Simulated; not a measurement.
Geometry relaxation of C2H3OSi (charge +1) (part 2 of 2)

C2H3OSi, charge +1; RKS PBE0-D4/def2-TZVP.

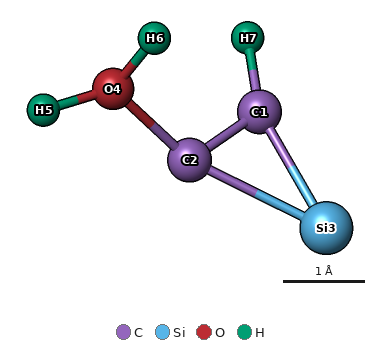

Figure 1. The geometry at step 22 of the log (ball-and-stick view, seen at a tilt; atoms are numbered from 1 in the order of the input).

Trajectory as extended XYZ, continued:
```
7
Properties=species:S:1:pos:R:3:forces:R:3 step=11 energy=-12024.84493
C     1.1402   -2.0660    0.0674   -0.3833   0.3428   0.0888
C    -0.2251    0.2621   -0.6805   -0.1277   0.2482   0.1243
Si   -0.0965   -1.0575    0.6241    0.4144  -0.3517  -0.1830
O    -0.7675    1.5251   -0.1618    0.0224  -0.1198   0.3421
H    -0.8961    2.2137   -0.8406    0.0293  -0.0797   0.0312
H    -0.9896    1.8057    0.7642    0.1486  -0.1793  -0.4681
H     1.9286   -2.8109    0.1593   -0.1036   0.1395   0.0647
7
Properties=species:S:1:pos:R:3:forces:R:3 step=12 energy=-12024.85409
C     1.1143   -2.0018    0.0666    0.1442  -0.3028   0.2423
C    -0.3583    0.1879   -0.7304   -0.0409   0.4494   0.2442
Si   -0.2569   -1.1505    0.5530    0.3889  -0.2664  -0.1208
O    -0.7328    1.4936   -0.1542    0.0113  -0.0942   0.4791
H    -0.8423    2.2033   -0.8148    0.0177  -0.1018   0.0300
H    -0.8304    1.7940    0.7949    0.1277  -0.3205  -0.7460
H     2.0005   -2.6543    0.2171   -0.6490   0.6363  -0.1287
7
Properties=species:S:1:pos:R:3:forces:R:3 step=13 energy=-12024.89273
C     1.0322   -1.9790    0.0620    0.8389  -0.0839   0.1708
C    -0.3469    0.1537   -0.7179   -0.2042   0.0425   0.1007
Si   -0.3730   -1.2127    0.5484   -0.1015   0.0370  -0.0570
O    -0.6958    1.4515   -0.1500    0.1029  -0.0077   0.3242
H    -0.8077    2.1585   -0.8119    0.0797  -0.0332   0.0119
H    -0.7344    1.7557    0.7931    0.0063  -0.1919  -0.4001
H     2.0197   -2.4555    0.2085   -0.7221   0.2373  -0.1505
7
Properties=species:S:1:pos:R:3:forces:R:3 step=14 energy=-12024.94661
C     1.0118   -1.8703    0.0679   -0.0703   0.0727   0.3421
C    -0.4775    0.0839   -0.7439    0.0043   0.1244   0.1011
Si   -0.4926   -1.2810    0.5218    0.2283  -0.1363  -0.1550
O    -0.6565    1.3957   -0.1455    0.0411  -0.0284  -0.1145
H    -0.7043    2.1280   -0.7898    0.0157  -0.0893   0.0439
H    -0.6056    1.6769    0.7952    0.0160  -0.0804  -0.0279
H     2.0188   -2.2609    0.2266   -0.2352   0.1373  -0.1897
7
Properties=species:S:1:pos:R:3:forces:R:3 step=15 energy=-12024.98352
C     0.9654   -1.7762    0.0896   -0.4019   0.1821   0.4602
C    -0.5427    0.0277   -0.7510    0.0717   0.1248  -0.0062
Si   -0.6060   -1.3430    0.5104    0.5544  -0.2248  -0.1981
O    -0.6067    1.3413   -0.1444    0.0106  -0.0443  -0.1266
H    -0.6224    2.0838   -0.7789   -0.0045  -0.0961   0.0288
H    -0.5049    1.6028    0.7966    0.0336  -0.0502   0.0564
H     2.0113   -2.0641    0.2099   -0.2638   0.1085  -0.2146
7
Properties=species:S:1:pos:R:3:forces:R:3 step=16 energy=-12025.03763
C     0.9103   -1.6681    0.1312   -0.5066   0.2242   0.5323
C    -0.5733   -0.0228   -0.7690    0.0490   0.0416  -0.0490
Si   -0.7090   -1.3865    0.5037    0.8411  -0.3217  -0.2347
O    -0.5569    1.2784   -0.1445    0.0431   0.0707  -0.0164
H    -0.5605    2.0316   -0.7653    0.0021  -0.0444   0.0035
H    -0.4022    1.5139    0.7992    0.0260  -0.0737  -0.0141
H     1.9856   -1.8743    0.1769   -0.4546   0.1033  -0.2215
7
Properties=species:S:1:pos:R:3:forces:R:3 step=17 energy=-12025.13065
C     0.8543   -1.5350    0.1964   -0.5416   0.1754   0.5324
C    -0.5999   -0.0796   -0.7824   -0.0138   0.0893   0.0178
Si   -0.8026   -1.4531    0.4899    1.0748  -0.2457  -0.3078
O    -0.5004    1.2201   -0.1453    0.1260  -0.0209   0.0517
H    -0.4987    1.9832   -0.7538   -0.0101  -0.0309  -0.0082
H    -0.3014    1.4273    0.7996    0.0470  -0.1079  -0.1143
H     1.9427   -1.6906    0.1278   -0.6824   0.1406  -0.1716
7
Properties=species:S:1:pos:R:3:forces:R:3 step=18 energy=-12025.28426
C     0.8017   -1.3828    0.2898   -0.8813   0.0926   0.3020
C    -0.6363   -0.1266   -0.8002   -0.0185   0.0059   0.4301
Si   -0.8799   -1.5251    0.4553    1.2659  -0.1866  -0.3909
O    -0.4263    1.1563   -0.1499    0.2292   0.0536  -0.1299
H    -0.4634    1.9365   -0.7371   -0.0045  -0.0213   0.0490
H    -0.1783    1.3266    0.7934    0.0840  -0.1718  -0.2238
H     1.8766   -1.5128    0.0810   -0.6748   0.2275  -0.0364
7
Properties=species:S:1:pos:R:3:forces:R:3 step=19 energy=-12025.50586
C     0.7435   -1.2813    0.3580   -1.5889   0.0391  -0.0935
C    -0.6542   -0.1673   -0.7481    0.2403  -0.1899   0.5955
Si   -0.9250   -1.6531    0.4077    0.9959   0.1592  -0.3052
O    -0.3329    1.1278   -0.1760    0.3240  -0.2018   0.0661
H    -0.4488    1.9282   -0.7301   -0.0291  -0.2117   0.0688
H    -0.0736    1.2597    0.7683    0.1167   0.0037  -0.2853
H     1.7849   -1.3417    0.0523   -0.0589   0.4015  -0.0465
7
Properties=species:S:1:pos:R:3:forces:R:3 step=20 energy=-12025.94975
C     0.6524   -1.1985    0.3433   -1.8743   0.2848  -1.2050
C    -0.6074   -0.2176   -0.6784    1.2160  -0.7703   1.8216
Si   -0.9735   -1.7540    0.3803    0.1645  -0.3283  -0.2022
O    -0.2254    1.0859   -0.1828    0.3290   0.6194  -0.6162
H    -0.4491    1.8794   -0.7280    0.0231  -0.4796   0.3298
H     0.0022    1.2464    0.7616    0.1463  -0.0530  -0.3251
H     1.6949   -1.1693    0.0362   -0.0046   0.7271   0.1971
7
Properties=species:S:1:pos:R:3:forces:R:3 step=21 energy=-12027.79204
C     0.5361   -1.1315    0.2472   -1.2454   2.1838  -4.3169
C    -0.4921   -0.2861   -0.5404    3.3854  -2.0963   4.9330
Si   -1.0304   -1.8749    0.3658   -1.9519  -1.4478  -0.1593
O    -0.1296    1.0795   -0.1982    0.0991   1.5345  -1.5391
H    -0.4604    1.8467   -0.7318   -0.0118  -0.5846   0.5127
H     0.0590    1.2608    0.7467    0.0124  -0.0447  -0.5355
H     1.6114   -1.0221    0.0429   -0.2877   0.4551   1.1050
7
Properties=species:S:1:pos:R:3:forces:R:3 step=22 energy=-12029.35111
C     0.4778   -1.1106    0.1050    4.7313  -1.3172  -0.5925
C    -0.4019   -0.3206   -0.3713   -2.7051   0.9396   1.0033
Si   -1.0785   -1.9527    0.3533   -1.3409  -0.2719  -0.4765
O    -0.0777    1.1050   -0.2293    0.2711   1.1583  -0.6992
H    -0.4862    1.8422   -0.7365   -0.2081  -0.4889   0.3008
H     0.0791    1.2787    0.7186   -0.0331   0.4020  -0.3724
H     1.5814   -0.9697    0.0924   -0.7151  -0.4219   0.8364
7
Properties=species:S:1:pos:R:3:forces:R:3 step=23 energy=-12029.86060
C     0.5392   -1.1937   -0.0070   -0.7897   2.0612   0.5763
C    -0.4505   -0.2787   -0.1972    2.0114  -2.0604   0.2513
Si   -1.1055   -2.0107    0.2442   -0.2425   0.4419  -0.3987
O    -0.0429    1.1657   -0.2626   -0.7437   0.5324  -0.2872
H    -0.6441    1.8202   -0.7267    0.4368  -0.8543   0.7560
H     0.1839    1.4308    0.6529   -0.0668   0.3764  -0.3712
H     1.6140   -1.0614    0.2287   -0.6056  -0.4973  -0.5266
7
Properties=species:S:1:pos:R:3:forces:R:3 step=24 energy=-12030.10770
C     0.5618   -1.1834    0.0599    2.0592  -0.7710   0.9755
C    -0.3351   -0.2756   -0.0989   -1.5999   0.0245  -0.5485
Si   -1.1711   -1.9740    0.1083    0.6035   1.1876  -0.2518
O    -0.0463    1.2099   -0.2862   -1.1635   0.6565  -0.1469
H    -0.8177    1.7466   -0.6772    1.2233  -0.9872   0.8539
H     0.2411    1.5766    0.5805   -0.1279   0.1411  -0.4670
H     1.6614   -1.2277    0.2458   -0.9946  -0.2515  -0.4152
7
Properties=species:S:1:pos:R:3:forces:R:3 step=25 energy=-12030.21193
C     0.5770   -1.1538    0.1226    0.2336  -0.5409  -0.2817
C    -0.3309   -0.2740   -0.1930    1.0618   0.3725   0.9583
Si   -1.1644   -1.8757    0.0469   -0.1817  -0.2075  -0.1485
O    -0.0491    1.2010   -0.2799   -0.4918  -0.1009  -0.5791
H    -0.8790    1.6009   -0.5555   -0.4199   0.7152  -0.2089
H     0.2916    1.6557    0.5135    0.1345  -0.2816   0.1268
H     1.6487   -1.2818    0.2775   -0.3366   0.0431   0.1331
7
Properties=species:S:1:pos:R:3:forces:R:3 step=26 energy=-12030.31869
C     0.5900   -1.1839    0.1235    0.2043   0.1887  -0.0125
C    -0.3075   -0.2690   -0.1395    0.3403  -0.0854   0.2958
Si   -1.1555   -1.8885    0.0208   -0.0580   0.1414  -0.1363
O    -0.0799    1.2192   -0.2981   -0.3874  -0.2232  -0.1490
H    -0.9122    1.6577   -0.5554    0.0434   0.0950   0.0280
H     0.3023    1.6552    0.4880    0.0917  -0.0915  -0.0309
H     1.6568   -1.3184    0.2928   -0.2342  -0.0250   0.0048
7
Properties=species:S:1:pos:R:3:forces:R:3 step=27 energy=-12030.36938
C     0.5888   -1.1707    0.1567    0.1951   0.0227   0.1169
C    -0.3036   -0.2671   -0.1411   -0.1483   0.0013  -0.0669
Si   -1.1483   -1.8879   -0.0794    0.1212   0.1500  -0.0518
O    -0.1328    1.2028   -0.3335   -0.1715  -0.1632   0.1033
H    -0.9882    1.6678   -0.4038    0.0434  -0.0048  -0.0100
H     0.4353    1.6154    0.3444    0.0955   0.0660  -0.0557
H     1.6430   -1.2881    0.3889   -0.1354  -0.0721  -0.0358
7
Properties=species:S:1:pos:R:3:forces:R:3 step=28 energy=-12030.38153
C     0.5809   -1.1538    0.1874   -0.1651  -0.0105  -0.0747
C    -0.3207   -0.2656   -0.1461    0.1004  -0.1629   0.1500
Si   -1.1074   -1.8980   -0.1679   -0.1246  -0.1897  -0.0330
O    -0.1927    1.1655   -0.3014   -0.1415   0.5579  -0.1053
H    -1.0132    1.6959   -0.2835   -0.0250  -0.2029  -0.0506
H     0.5311    1.6017    0.1811    0.2146   0.0094   0.0656
H     1.6160   -1.2734    0.4626    0.1412  -0.0013   0.0481
7
Properties=species:S:1:pos:R:3:forces:R:3 step=29 energy=-12030.39120
C     0.5817   -1.1589    0.1913   -0.0108   0.0324   0.0025
C    -0.3158   -0.2699   -0.1437    0.0553   0.0985   0.0187
Si   -1.1140   -1.9009   -0.1810   -0.0297  -0.0635  -0.0089
O    -0.1902    1.1889   -0.3181    0.0469  -0.1116   0.0055
H    -1.0285    1.6811   -0.2595   -0.0223   0.0165   0.0019
H     0.5426    1.6158    0.1658   -0.0181   0.0345  -0.0023
H     1.6182   -1.2837    0.4773   -0.0213  -0.0068  -0.0174
7
Properties=species:S:1:pos:R:3:forces:R:3 step=30 energy=-12030.39151
C     0.5823   -1.1593    0.1899    0.0697  -0.0877   0.0180
C    -0.3105   -0.2646   -0.1341   -0.1414  -0.0199  -0.0290
Si   -1.1183   -1.8971   -0.1704    0.0392   0.0448   0.0023
O    -0.1841    1.1853   -0.3121    0.0406   0.0367   0.0003
H    -1.0256    1.6752   -0.2895   -0.0293   0.0079   0.0034
H     0.5287    1.6251    0.1898    0.0155   0.0190  -0.0048
H     1.6215   -1.2923    0.4585    0.0057  -0.0008   0.0099
7
Properties=species:S:1:pos:R:3:forces:R:3 step=31 energy=-12030.39195
C     0.5820   -1.1601    0.1914   -0.0202   0.0025  -0.0061
C    -0.3138   -0.2669   -0.1364    0.0249  -0.0009   0.0114
Si   -1.1152   -1.9000   -0.1772    0.0026  -0.0010  -0.0011
O    -0.1866    1.1869   -0.3128   -0.0202   0.0022  -0.0013
H    -1.0281    1.6776   -0.2756    0.0148  -0.0076  -0.0015
H     0.5360    1.6264    0.1756    0.0006   0.0010   0.0000
H     1.6197   -1.2918    0.4673   -0.0025   0.0038  -0.0015
7
Properties=species:S:1:pos:R:3:forces:R:3 step=32 energy=-12030.39197
C     0.5818   -1.1608    0.1916    0.0096   0.0014   0.0026
C    -0.3129   -0.2665   -0.1353   -0.0123  -0.0013  -0.0016
Si   -1.1150   -1.8995   -0.1778   -0.0031   0.0015  -0.0016
O    -0.1870    1.1868   -0.3124    0.0058  -0.0024   0.0020
H    -1.0282    1.6772   -0.2757   -0.0022  -0.0025  -0.0008
H     0.5357    1.6274    0.1748    0.0025   0.0021   0.0001
H     1.6196   -1.2925    0.4671   -0.0003   0.0012  -0.0007
7
Properties=species:S:1:pos:R:3:forces:R:3 step=33 energy=-12030.39197
C     0.5818   -1.1608    0.1918   -0.0008   0.0010  -0.0004
C    -0.3132   -0.2666   -0.1349    0.0024  -0.0006   0.0003
Si   -1.1154   -1.8992   -0.1782    0.0013  -0.0020   0.0007
O    -0.1867    1.1865   -0.3121   -0.0011   0.0008  -0.0002
H    -1.0281    1.6767   -0.2760   -0.0013   0.0005  -0.0007
H     0.5358    1.6276    0.1748    0.0026   0.0002   0.0010
H     1.6199   -1.2919    0.4668   -0.0032   0.0001  -0.0007
```

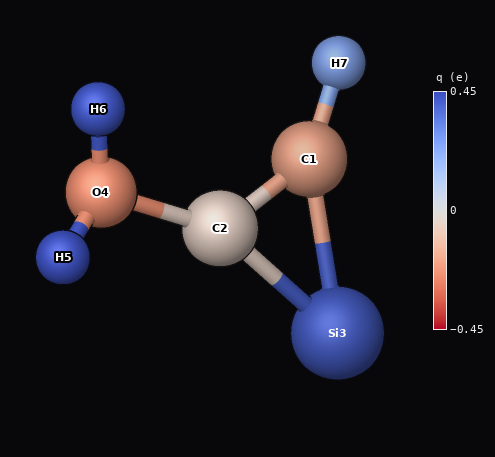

Figure 2. Mulliken charges, as the colour of each atom (ball-and-stick view, seen at a tilt; atoms are numbered from 1 in the order of the input). By element: C −0.18 to −0.05, Si +0.40, O −0.24 and H +0.22 to +0.43 e.

The run was set up as follows.

Input file:
```yaml
crystal:
  periodic: [false, false, false]
  atoms:
    - {symbol: C, position_ang: [1.226845, -2.159188, 0.019910]}
    - {symbol: C, position_ang: [-0.046299, 0.442548, -0.651032]}
    - {symbol: Si, position_ang: [0.295875, -0.864616, 0.614770]}
    - {symbol: O, position_ang: [-0.842434, 1.564234, -0.160273]}
    - {symbol: H, position_ang: [-1.019045, 2.256495, -0.844761]}
    - {symbol: H, position_ang: [-1.239617, 1.759906, 0.737238]}
    - {symbol: H, position_ang: [1.718710, -3.127120, 0.216314]}
basis:
  gaussian: {orbitals: def2-TZVP}
total_charge: 1
hamiltonian: {xc: pbe0, dispersion: d4}
relax: {f_tol: 0.005, max_steps: 200}
```

Run as:
```bash
dft run in.yaml --threads 2 --pin off --events-out ev --progress --plain --max-ram 4352MiB
```

Key numbers:

- outcome: converged
- total energy: −12030.3920 eV
- mean-field energy: −12030.2920 eV
- dispersion energy: −0.1000 eV
- SCF solution under orbital rotations: stable
- largest force (length of the vector) at the end: 0.003 eV/Å
- hardware: 2 threads of Arm Neoverse V1, 95 GiB of memory available, shared host
- wall time: 100 s (CPU time 3.2 min)
- peak memory: 0.26 GiB
